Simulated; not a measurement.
## Run report: Ga46Ti2O72, single-point calculation (part 1 of 2)

- system: Ga46Ti2O72 (defect cell, 120 atoms in the cell)
- method: DFT, HSE06, PAW, plane waves (unnamed code)

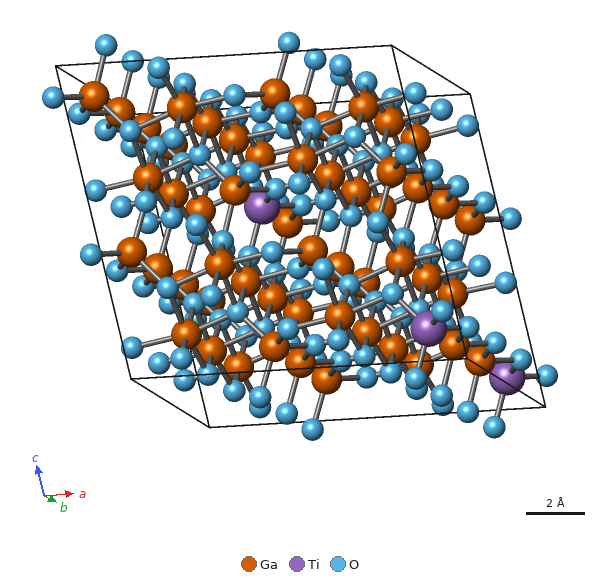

The structure as given in the input (ball-and-stick view of the cell of the calculation, seen at an oblique angle; bonded neighbours outside the cell are drawn too). An atom can appear more than once, as a periodic image.

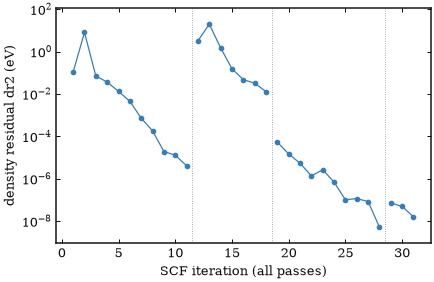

Convergence of the self-consistent field: density residual dr2 against the SCF iteration. The run starts with a semilocal functional; after that each stretch between dotted lines is one SCF of the hybrid functional between two exact rebuilds of the exchange operator by the outer loop. Early passes are stopped at a loose threshold. The passes take 11, 7, 10 and 3 iterations.

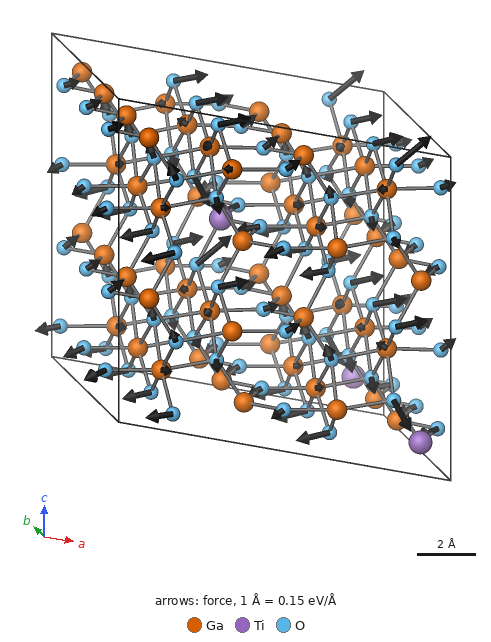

Forces on the atoms as black arrows (ball-and-stick view of the cell of the calculation, seen slightly off an axis); the smallest are left out. The largest act on O51, O74 (0.24 eV/Å); O85 (0.20 eV/Å); O50, O54, O58, O68, O75, O77 and 2 more (0.19 eV/Å); O52, O70, O72, O73, O107 (0.18 eV/Å), among others. Atoms are counted from 1 in the order of the input and aren't labelled in the picture. 

These pictures come from the run below.

**Input**
```yaml
crystal:
  lattice:
    - [12.277475, 0.000000, 0.000875]
    - [0.000000, 9.141769, 0.000000]
    - [-2.757181, 0.000000, 11.289146]
  atoms:
    - { symbol: Ga, position: [0.410713, 0.166686, 0.102102] }
    - { symbol: Ga, position: [0.406108, 0.163420, 0.601307] }
    - { symbol: Ga, position: [0.410816, 0.499841, 0.102683] }
    - { symbol: Ga, position: [0.410711, 0.833022, 0.102219] }
    - { symbol: Ga, position: [0.406149, 0.836764, 0.601423] }
    - { symbol: Ga, position: [0.161829, 0.166628, 0.157289] }
    - { symbol: Ga, position: [0.159932, 0.166627, 0.657238] }
    - { symbol: Ga, position: [0.158401, 0.499860, 0.156974] }
    - { symbol: Ga, position: [0.157288, 0.499749, 0.657600] }
    - { symbol: Ga, position: [0.161639, 0.833253, 0.157484] }
    - { symbol: Ga, position: [0.159942, 0.832986, 0.657302] }
    - { symbol: Ga, position: [0.091509, 0.000056, 0.398712] }
    - { symbol: Ga, position: [0.091309, 0.000039, 0.896214] }
    - { symbol: Ga, position: [0.090842, 0.332980, 0.398169] }
    - { symbol: Ga, position: [0.090604, 0.333339, 0.897193] }
    - { symbol: Ga, position: [0.090804, 0.666981, 0.398341] }
    - { symbol: Ga, position: [0.090553, 0.666695, 0.897268] }
    - { symbol: Ga, position: [0.910795, 0.999837, 0.602649] }
    - { symbol: Ga, position: [0.906169, 0.336761, 0.101472] }
    - { symbol: Ga, position: [0.910741, 0.332996, 0.602181] }
    - { symbol: Ga, position: [0.906130, 0.663425, 0.101350] }
    - { symbol: Ga, position: [0.910734, 0.666666, 0.602095] }
    - { symbol: Ga, position: [0.657283, 0.999744, 0.157610] }
    - { symbol: Ga, position: [0.658410, 0.999846, 0.656948] }
    - { symbol: Ga, position: [0.659949, 0.332988, 0.157303] }
    - { symbol: Ga, position: [0.661639, 0.333234, 0.657450] }
    - { symbol: Ga, position: [0.659932, 0.666623, 0.157243] }
    - { symbol: Ga, position: [0.661830, 0.666625, 0.657253] }
    - { symbol: Ga, position: [0.341661, 0.000035, 0.342870] }
    - { symbol: Ga, position: [0.341587, 0.000048, 0.843551] }
    - { symbol: Ga, position: [0.341448, 0.331127, 0.338801] }
    - { symbol: Ga, position: [0.341126, 0.331704, 0.845863] }
    - { symbol: Ga, position: [0.341360, 0.668972, 0.338815] }
    - { symbol: Ga, position: [0.341081, 0.668422, 0.846081] }
    - { symbol: Ga, position: [0.590566, 0.166704, 0.397234] }
    - { symbol: Ga, position: [0.590798, 0.166959, 0.898332] }
    - { symbol: Ga, position: [0.591360, 0.500061, 0.396233] }
    - { symbol: Ga, position: [0.591538, 0.500049, 0.898697] }
    - { symbol: Ga, position: [0.590601, 0.833341, 0.397192] }
    - { symbol: Ga, position: [0.590839, 0.832953, 0.898162] }
    - { symbol: Ga, position: [0.841103, 0.168435, 0.346086] }
    - { symbol: Ga, position: [0.841389, 0.168929, 0.838811] }
    - { symbol: Ga, position: [0.841606, 0.500067, 0.343543] }
    - { symbol: Ga, position: [0.841637, 0.500006, 0.842828] }
    - { symbol: Ga, position: [0.841124, 0.831711, 0.345893] }
    - { symbol: Ga, position: [0.841441, 0.831133, 0.838810] }
    - { symbol: Ti, position: [0.408604, 0.500539, 0.601880] }
    - { symbol: Ti, position: [0.908557, 0.000546, 0.101949] }
    - { symbol: O, position: [0.333938, 0.167523, 0.444091] }
    - { symbol: O, position: [0.333308, 0.165882, 0.946178] }
    - { symbol: O, position: [0.335545, 0.500044, 0.446831] }
    - { symbol: O, position: [0.334630, 0.500053, 0.945567] }
    - { symbol: O, position: [0.334061, 0.832601, 0.444180] }
    - { symbol: O, position: [0.333218, 0.834307, 0.946296] }
    - { symbol: O, position: [0.327892, 0.165960, 0.218351] }
    - { symbol: O, position: [0.327570, 0.167243, 0.720031] }
    - { symbol: O, position: [0.327369, 0.500068, 0.219231] }
    - { symbol: O, position: [0.327710, 0.499527, 0.717443] }
    - { symbol: O, position: [0.327806, 0.833799, 0.218375] }
    - { symbol: O, position: [0.327553, 0.832546, 0.720129] }
    - { symbol: O, position: [0.003389, 0.166363, 0.370964] }
    - { symbol: O, position: [0.003303, 0.166329, 0.872741] }
    - { symbol: O, position: [0.004000, 0.500032, 0.373063] }
    - { symbol: O, position: [0.003617, 0.500058, 0.872284] }
    - { symbol: O, position: [0.003493, 0.833715, 0.370964] }
    - { symbol: O, position: [0.003359, 0.833770, 0.872609] }
    - { symbol: O, position: [0.162764, 0.999792, 0.054733] }
    - { symbol: O, position: [0.168393, 0.999730, 0.555001] }
    - { symbol: O, position: [0.164353, 0.332556, 0.055007] }
    - { symbol: O, position: [0.167877, 0.333809, 0.555023] }
    - { symbol: O, position: [0.163947, 0.667432, 0.055188] }
    - { symbol: O, position: [0.168157, 0.665664, 0.555093] }
    - { symbol: O, position: [0.834630, 0.000072, 0.445545] }
    - { symbol: O, position: [0.835569, 0.000052, 0.946851] }
    - { symbol: O, position: [0.833239, 0.334315, 0.446285] }
    - { symbol: O, position: [0.834086, 0.332533, 0.944196] }
    - { symbol: O, position: [0.833295, 0.665872, 0.446181] }
    - { symbol: O, position: [0.833940, 0.667527, 0.944098] }
    - { symbol: O, position: [0.172558, 0.999802, 0.279954] }
    - { symbol: O, position: [0.173815, 0.999941, 0.780573] }
    - { symbol: O, position: [0.173333, 0.333049, 0.280848] }
    - { symbol: O, position: [0.173993, 0.334271, 0.781169] }
    - { symbol: O, position: [0.173284, 0.667208, 0.281029] }
    - { symbol: O, position: [0.174052, 0.665583, 0.781310] }
    - { symbol: O, position: [0.827676, 0.999579, 0.217509] }
    - { symbol: O, position: [0.827361, 0.000054, 0.719192] }
    - { symbol: O, position: [0.827560, 0.332516, 0.220152] }
    - { symbol: O, position: [0.827835, 0.333795, 0.718361] }
    - { symbol: O, position: [0.827579, 0.667206, 0.220061] }
    - { symbol: O, position: [0.827872, 0.665953, 0.718330] }
    - { symbol: O, position: [0.496794, 0.999817, 0.127883] }
    - { symbol: O, position: [0.495968, 0.000033, 0.627950] }
    - { symbol: O, position: [0.497660, 0.333092, 0.127621] }
    - { symbol: O, position: [0.492756, 0.335738, 0.626060] }
    - { symbol: O, position: [0.497658, 0.666522, 0.127594] }
    - { symbol: O, position: [0.493244, 0.664866, 0.626093] }
    - { symbol: O, position: [0.503654, 0.000063, 0.372229] }
    - { symbol: O, position: [0.503985, 0.000017, 0.873045] }
    - { symbol: O, position: [0.503389, 0.333778, 0.372659] }
    - { symbol: O, position: [0.503507, 0.333720, 0.871047] }
    - { symbol: O, position: [0.503313, 0.666343, 0.372796] }
    - { symbol: O, position: [0.503378, 0.666339, 0.871012] }
    - { symbol: O, position: [0.668170, 0.165655, 0.055112] }
    - { symbol: O, position: [0.663969, 0.167440, 0.555147] }
    - { symbol: O, position: [0.668391, 0.499757, 0.054999] }
    - { symbol: O, position: [0.662732, 0.499792, 0.554745] }
    - { symbol: O, position: [0.667914, 0.833813, 0.055032] }
    - { symbol: O, position: [0.664352, 0.832551, 0.554981] }
    - { symbol: O, position: [0.674085, 0.165603, 0.281294] }
    - { symbol: O, position: [0.673273, 0.167206, 0.781015] }
    - { symbol: O, position: [0.673848, 0.499995, 0.280606] }
    - { symbol: O, position: [0.672565, 0.499819, 0.779962] }
    - { symbol: O, position: [0.674005, 0.834300, 0.281192] }
    - { symbol: O, position: [0.673317, 0.833033, 0.780829] }
    - { symbol: O, position: [0.993240, 0.164832, 0.126105] }
    - { symbol: O, position: [0.997662, 0.166489, 0.627516] }
    - { symbol: O, position: [0.995992, 0.500018, 0.128026] }
    - { symbol: O, position: [0.996801, 0.499798, 0.627896] }
    - { symbol: O, position: [0.992756, 0.835784, 0.126054] }
    - { symbol: O, position: [0.997664, 0.833094, 0.627518] }
  symmetry: { detect: false }
kpoints:
  mp_grid: { grid: [1, 1, 1], shift: [0.25, 0.25, 0.25] }
hamiltonian:
  xc: hse06
scf:
  occupations: { method: fermi_dirac, width: 0.01 }
output:
  forces: true
  eigenvalues: true
  populations: true
  eigenstates: { kpoints: [[0.25, 0.25, 0.25]], e_range: [-6.0, 6.0], localisation: true }
```

Launched with:
```bash
dft run in.yaml --threads 4 --pin off --max-ram 61750MiB --runs-dir r --events-out ev --progress --plain --backend cuda --devices 0, --max-vram 37GiB
```

**What the program printed**
```
Pseudopotentials: kind: paw
Functional definition: HSE06
  parameter a = 0.25
  parameter omega = 0.11/bohr
  exchange = pbe_x - a*pbe_x_sr(omega) + a*exact_x_sr(omega)
  correlation = pbe_c
Crystal: 120 atoms, lattice volume = 1267.091 Å³
Basis set: ecut = 420 eV, 24771 PW (Γ), exchange–correlation on 180×128×160 points (8 copies of the dense FFT grid, shifted against one another)
Bands: 647, of which v1, the nominal top of the filled ones, is band 527 counted from 1 (526 counted from 0)
Symmetry: 1 space group operations
k-points: 1
Non-local potential: Ga, projectors of the file, l = 0: 2, l = 1: 2, l = 2: 3, l = 3: 1
Non-local potential: Ti, projectors of the file, l = 0: 3, l = 1: 2, l = 2: 3, l = 3: 1
Non-local potential: O, projectors of the file, l = 0: 2, l = 1: 2, l = 2: 1
PAW form: soft (Blöchl's): semilocal exchange-correlation on the pseudo side does not see the compensation charge
PAW frozen core: Ga, regenerated for the run's functional, and the local potential with it (the file was generated under x = pbe(κ = 0.804, μ = 0.2195149727645171), c = pbe(β = 0.06672455060314922))
PAW frozen core: Ti, regenerated for the run's functional, and the local potential with it (the file was generated under x = pbe(κ = 0.804, μ = 0.2195149727645171), c = pbe(β = 0.06672455060314922))
PAW frozen core: O, regenerated for the run's functional, and the local potential with it (the file was generated under x = pbe(κ = 0.804, μ = 0.2195149727645171), c = pbe(β = 0.06672455060314922))
PAW one-centre angular grid: Ga, 590 points (default); XC on 64 Gauss nodes
PAW one-centre angular grid: Ti, 590 points (default); XC on 64 Gauss nodes
PAW one-centre angular grid: O, 110 points (default); XC on 96 Gauss nodes
Initial density: superposition of atomic densities (neutral atoms: chi_scale 0, normalization atom), corrected by the library's trained network
Initial wavefunctions: pseudopotential atomic-orbital guess
Functional: x = pbe(κ = 0.804, μ = 0.2195149727645171), c = pbe(β = 0.06672455060314922), warm-up for x = pbe(κ = 0.804, μ = 0.2195149727645171) + 0.25 (exact − pbe) at short range (hse, ω = 0.20786987370883472 Å⁻¹), c = pbe(β = 0.06672455060314922); HSE06 as pw.x's `hse` composes it (authors' and Libxc's form: `xc: wpbeh`)
SCF iter   1: F=—  HF=-219917.397083 eV  |F-HF|=—  |Δ(HF+E_count)|=         —  Δρ=2.54e-3  dr2=1.08e-1  ethr=1.77e-3  ⟨swp⟩=8.0  Hψ=2792  notcnv=0
preconditioner: auto → none  [insulator: Δε(μ)=0.336 eV  Ē_g=17.225 eV  σ=0.010 eV  W_gap=1.00  n_scr=386 (ndim 8)  ℏωp=33.6 eV  f_vac=0.012  D(μ)=0.00/eV (n_scr^D=0)]
SCF iter   2: F=—  HF=-219917.562566 eV  |F-HF|=—  |Δ(HF+E_count)|=   1.65e-1  Δρ=1.78e-2  dr2=7.98e0  ethr=1.03e-5  ⟨swp⟩=7.0  Hψ=2088  notcnv=0  defer=47
preconditioner: auto → Kerker (q_TF=auto, 2.646 Å⁻¹)  [metal: Δε(μ)=0.015 eV  Ē_g=17.182 eV  σ=0.010 eV  W_gap=0.35  n_scr=386 (ndim 8)  ℏωp=33.6 eV  f_vac=0.011  D(μ)=87.51/eV (n_scr^D=952)]
SCF iter   3: F=—  HF=-219917.421259 eV  |F-HF|=—  |Δ(HF+E_count)|=   1.41e-1  Δρ=1.90e-3  dr2=7.02e-2  ethr=1.03e-5  ⟨swp⟩=11.0  Hψ=1817  notcnv=0  defer=12
SCF iter   4: F=—  HF=-219917.419686 eV  |F-HF|=—  |Δ(HF+E_count)|=   1.57e-3  Δρ=1.33e-3  dr2=3.62e-2  ethr=6.66e-6  ⟨swp⟩=15.0  Hψ=1358  notcnv=0  defer=7
SCF iter   5: F=—  HF=-219917.416340 eV  |F-HF|=—  |Δ(HF+E_count)|=   3.35e-3  Δρ=8.09e-4  dr2=1.33e-2  ethr=3.43e-6  ⟨swp⟩=6.0  Hψ=1400  notcnv=0  defer=7
SCF iter   6: F=—  HF=-219917.415080 eV  |F-HF|=—  |Δ(HF+E_count)|=   1.26e-3  Δρ=4.58e-4  dr2=4.44e-3  ethr=1.26e-6  ⟨swp⟩=8.0  Hψ=1457  notcnv=0  defer=6
SCF iter   7: F=—  HF=-219917.414509 eV  |F-HF|=—  |Δ(HF+E_count)|=   5.72e-4  Δρ=1.81e-4  dr2=7.19e-4  ethr=4.21e-7  ⟨swp⟩=5.0  Hψ=1234  notcnv=0  defer=7
SCF iter   8: F=—  HF=-219917.414441 eV  |F-HF|=—  |Δ(HF+E_count)|=   6.74e-5  Δρ=8.42e-5  dr2=1.81e-4  ethr=6.82e-8  ⟨swp⟩=7.0  Hψ=1252  notcnv=0  defer=4
SCF iter   9: F=—  HF=-219917.414418 eV  |F-HF|=—  |Δ(HF+E_count)|=   2.32e-5  Δρ=2.39e-5  dr2=1.91e-5  ethr=1.72e-8  ⟨swp⟩=6.0  Hψ=1214  notcnv=0  defer=3
SCF iter  10: F=—  HF=-219917.414420 eV  |F-HF|=—  |Δ(HF+E_count)|=   2.49e-6  Δρ=2.31e-5  dr2=1.29e-5  ethr=1.81e-9  ⟨swp⟩=6.0  Hψ=1788  notcnv=0  defer=3
SCF iter  11: F=-219917.414415 eV  HF=-219917.414419 eV  |F-HF|=3.58e-6  |Δ(HF+E_count)|=   1.71e-6  Δρ=7.72e-6  dr2=4.04e-6  ethr=1.22e-9  ⟨swp⟩=5.0  Hψ=1196  notcnv=0  defer=3
SCF 1 stopped early in 11 iterations: F = -219917.414415 eV  dr2 = 4.04e-6
  greatest PAW one-centre occupation: 0.999 electrons in one spin orbital (limit 2), on the Ti atom at site 46 (counted from 0), in its partial waves of l = 0
Initial density: handed on by an earlier stage of this run
Initial wavefunctions: those handed on with the density
Functional: x = pbe(κ = 0.804, μ = 0.2195149727645171) + 0.25 (exact − pbe) at short range (hse, ω = 0.20786987370883472 Å⁻¹), c = pbe(β = 0.06672455060314922); HSE06 as pw.x's `hse` composes it (authors' and Libxc's form: `xc: wpbeh`)
Exchange kernel: α = 0.2500, screened, ω = 0.2079 Å⁻¹, Wigner–Seitz truncation, v(0) = 933.6436 eV·Å³, q-mesh 1×1×1, nearest image of the exchange supercell L = 9.14 Å, pair-density grid 60×45×54, without the augmentation charges, whose exchange is taken in its separable form (sized by the pseudopotential files, 80×64×80 at the most), smooth part of the exchange summed in real space on grids 70×42
Frozen-core exchange: fock
SCF iter   1: F=—  HF=-219931.393803 eV  |F-HF|=—  |Δ(HF+E_count)|=         —  Δρ=1.87e-2  dr2=3.22e0  ethr=3.83e-9  ⟨swp⟩=18.0  Hψ=4443  notcnv=0
preconditioner: auto → none  [insulator: Δε(μ)=0.886 eV  Ē_g=20.422 eV  σ=0.010 eV  W_gap=1.00  n_scr=386 (ndim 8)  ℏωp=33.6 eV  f_vac=0.011  D(μ)=0.00/eV (n_scr^D=0)]
SCF iter   2: F=—  HF=-219931.682855 eV  |F-HF|=—  |Δ(HF+E_count)|=   2.89e-1  Δρ=2.88e-2  dr2=1.97e1  ethr=3.83e-9  ⟨swp⟩=10.0  Hψ=3527  notcnv=0  recentre
preconditioner: auto → Kerker (q_TF=auto, 2.646 Å⁻¹)  [metal: Δε(μ)=0.002 eV  Ē_g=20.121 eV  σ=0.010 eV  W_gap=0.05  n_scr=386 (ndim 8)  ℏωp=33.6 eV  f_vac=0.013  D(μ)=99.77/eV (n_scr^D=1148)]
SCF iter   3: F=—  HF=-219930.674165 eV  |F-HF|=—  |Δ(HF+E_count)|=    1.01e0  Δρ=1.17e-2  dr2=1.49e0  ethr=3.83e-9  ⟨swp⟩=8.0  Hψ=3405  notcnv=0
SCF iter   4: F=—  HF=-219930.351866 eV  |F-HF|=—  |Δ(HF+E_count)|=   3.22e-1  Δρ=3.46e-3  dr2=1.55e-1  ethr=3.83e-9  ⟨swp⟩=6.0  Hψ=3242  notcnv=0
SCF iter   5: F=—  HF=-219930.885547 eV  |F-HF|=—  |Δ(HF+E_count)|=   5.34e-1  Δρ=2.09e-3  dr2=4.70e-2  ethr=3.83e-9  ⟨swp⟩=6.0  Hψ=3250  notcnv=0
SCF iter   6: F=—  HF=-219930.875594 eV  |F-HF|=—  |Δ(HF+E_count)|=   9.95e-3  Δρ=8.41e-4  dr2=3.24e-2  ethr=3.83e-9  ⟨swp⟩=5.0  Hψ=2817  notcnv=0
SCF iter   7: F=—  HF=-219930.872372 eV  |F-HF|=—  |Δ(HF+E_count)|=   3.22e-3  Δρ=4.60e-4  dr2=1.28e-2  ethr=3.83e-9  ⟨swp⟩=5.0  Hψ=2574  notcnv=0
hybrid outer 1: dexx = +5.824e-1 eV, tail = 1.60e-3 eV
```

Timing: the HSE06 single point behind this (120 atoms in its input) took 2.9 min (wall time) on one NVIDIA H100 GPU, with 4 threads of AMD EPYC 7R13. The host was shared with other jobs. The unnamed code was a development build.
